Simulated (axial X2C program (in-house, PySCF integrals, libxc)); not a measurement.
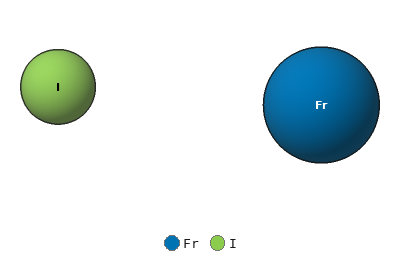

*The molecule at the reference distance of 4.073 Å.*

## Relativistic diatomic calculation, with input and output: FrI⁺

- system: FrI⁺, single determinant with M_S = 1/2 and |Λ| = 1.
- method: HF, spin-free X2C-1e, Fr dyall-v2z, I dyall-v2z (cores contracted) (axial X2C program (in-house, PySCF integrals, libxc))

## The input
```
{"zs": [87, 53], "q": 1, "bas": ["dyall-v2z", "dyall-v2z"], "levels": ["PBE0", "HF", "BHandHLYP", "BP86"], "cc": false, "r0": 3.56, "npts": 10, "nst": 2, "ntry": 6}
```

The line is the task of a batch: nuclear charges, charge, bases, the levels to run, a first guess of the distance and further settings. This report covers HF without spin-orbit coupling. The log is that of the reference distance 4.073 Å.

Launched within a batch (the task file carries these settings):
```bash
python <driver script> task.json out
```

## Output
```
spin-free X2C-1e  HF
basis functions 214  fitting functions 1212  grid points 5811
iter        total energy     max residual
   1     -31371.407128634     7.92e-01
   2     -31371.447933423     7.88e-03
   3     -31371.448373327     2.87e-03
   4     -31371.448413430     9.21e-04
   5     -31371.448418836     1.15e-04
   6     -31371.448419317     6.19e-05
   7     -31371.448419377     1.98e-05
   8     -31371.448419390     6.58e-06
   9     -31371.448419391     1.18e-06
converged
one-electron -43981.55870634  Coulomb 12623.54158993  exact exchange -612.50719779  xc functional 0.00000000  nuclear repulsion 599.07589481
```

## The points of the curve

| R (Å) | E (hartree) | dipole (D; origin at the first atom, positive when the second is positive) | highest filled (eV) | lowest empty (eV) |
| --- | --- | --- | --- | --- |
| 3.543 | −31371.439811 | 1.54 | −14.20 | −5.55 |
| 3.706 | −31371.444362 | 1.47 | −14.04 | −5.39 |
| 3.829 | −31371.446423 | 1.41 | −13.93 | −5.28 |
| 3.951 | −31371.447697 | 1.35 | −13.83 | −5.17 |
| 4.073 | −31371.448419 | 1.28 | −13.73 | −5.06 |
| 4.216 | −31371.448793 | 1.20 | −13.61 | −4.94 |
| 4.358 | −31371.448843 | 1.13 | −13.50 | −4.83 |
| 4.541 | −31371.448632 | 1.03 | −13.37 | −4.69 |
| 4.765 | −31371.448173 | 0.91 | −13.22 | −4.54 |
| 5.091 | −31371.447410 | 0.76 | −13.02 | −4.33 |

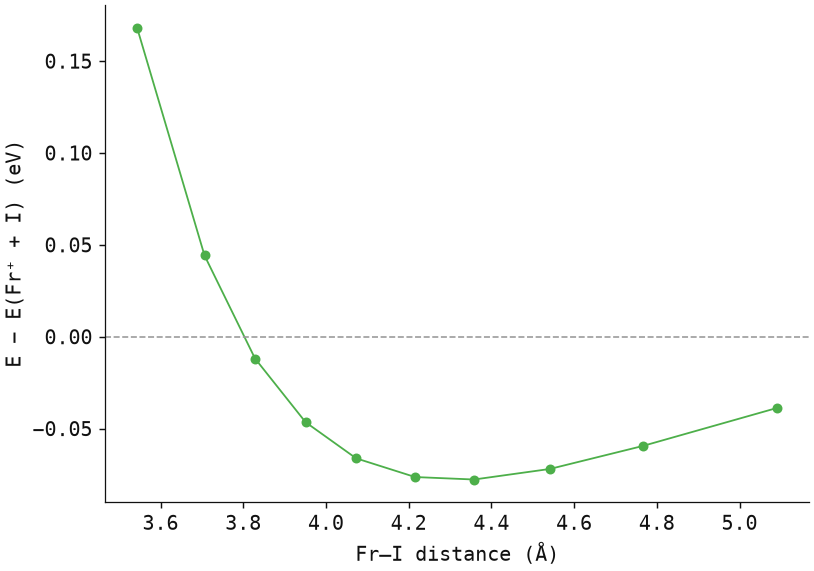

*Energy at 10 bond lengths, for one set of occupations held fixed; the line joins the points.*

A polynomial of degree 6 through 9 points gives rₑ = 4.313 Å, ωₑ = 31.94 cm⁻¹, ωₑxₑ = 0.30 cm⁻¹ and Bₑ = 0.01120 cm⁻¹. The minimum lies 0.08 eV below Fr⁺ + I, each computed as one determinant at the same level.

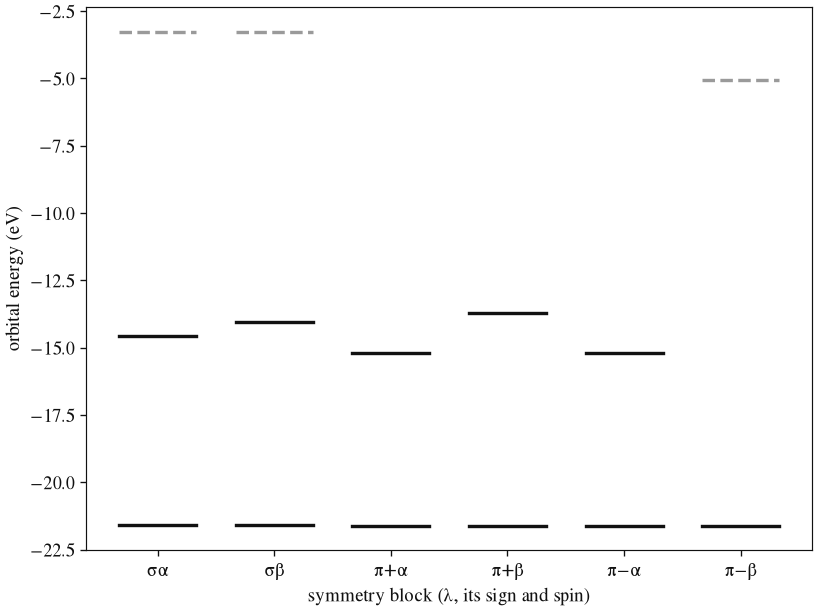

*Orbital energies near the frontier at 4.07 Å, filled (solid) and empty (dashed); a label such as π−α means λ = −1 and α spin.*

The highest filled orbital (π+β; 99 % I p) lies at −13.73 eV, the lowest empty one (π−β; 96 % I p, 3 % Fr p) at −5.06 eV.

## Results in brief

| quantity | value |
| --- | --- |
| outcome | converged |
| bond length rₑ | 4.313 Å |
| ωₑ | 31.94 cm⁻¹ |
| energy at the minimum | −31371.44885 hartree |
| depth below the fragments | 0.08 eV |
| largest ⟨S²⟩ along the curve | 0.75 |
| hardware | 1 thread of Arm Neoverse N1, 90 GiB of memory available, shared host |
| wall time | 8.5 s |
| peak memory | 0.49 GiB |

## Remarks

Hartree–Fock lacks correlation, so it usually binds too weakly.
